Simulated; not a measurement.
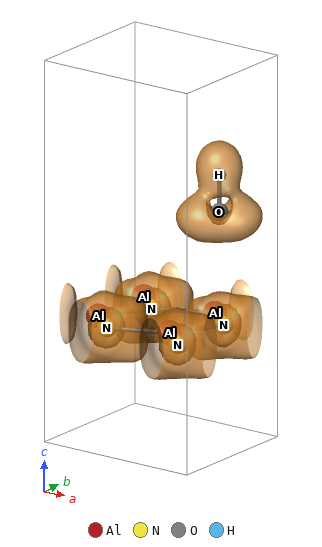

*Al4HN4O (slab). Isosurface of the electron localisation function at 0.75 (orange), seen slightly off an axis. Core shells and regions of very low density are left out. Sticks mark near contacts.*

A point of a scan over the structure, not its minimum; not relaxed (largest force 0.9 eV/Å); PAW files of the earlier set (soft_1); spin-polarised.

Level of theory: DFT PBE+D3(BJ), scalar-relativistic, plane waves, PAW.

Core electrons are frozen (PAW), and the valence fields are smoothed inside the atomic spheres.

```
Al N O H
1.0
     6.24217    0.00000    0.00000
    -3.12109    5.40588    0.00000
     0.00000    0.00000   18.00000
Al N O H
4 4 1 1
Direct
  0.16667 0.33333 0.22222
  0.16667 0.83333 0.22222
  0.66667 0.33333 0.22222
  0.66667 0.83333 0.22222
  0.33333 0.16667 0.22222
  0.33333 0.66667 0.22222
  0.83333 0.16667 0.22222
  0.83333 0.66667 0.22222
  0.75000 0.75000 0.38278
  0.75000 0.75000 0.43833
```

**What do the ELF domains correspond to?**

The surface consists of four regions on N in which the atom's valence shell and bonds are merged and one joined region spread over several atoms (H, O), in which their bonds and any lone pairs are merged, counted in one cell of 10 atoms. Counts are for one cell; the picture repeats the cell along the surface. Along the contacts the grid gives the following. O–H (1.00 Å): the ELF climbs to about 1 towards the hydrogen, as it does in any bond to H: a covalent bond by its length. Al–N (1.80 Å): the ELF peaks at about 0.90 in the valence shell of N, 0.7 Å from its nucleus, and is about 0.90 at the midpoint.

Timing: the PBE+D3(BJ) single point behind this (10 atoms in its input) took 1.8 min of wall time on one thread of Arm Neoverse V2, with a peak memory of 0.88 GiB. The command was `dft run input.yaml --threads 1 --pin off --max-ram 3072MiB --backend cpu --events-out ev --progress --plain --runs-dir out`. The host was shared, and the program was a development build.
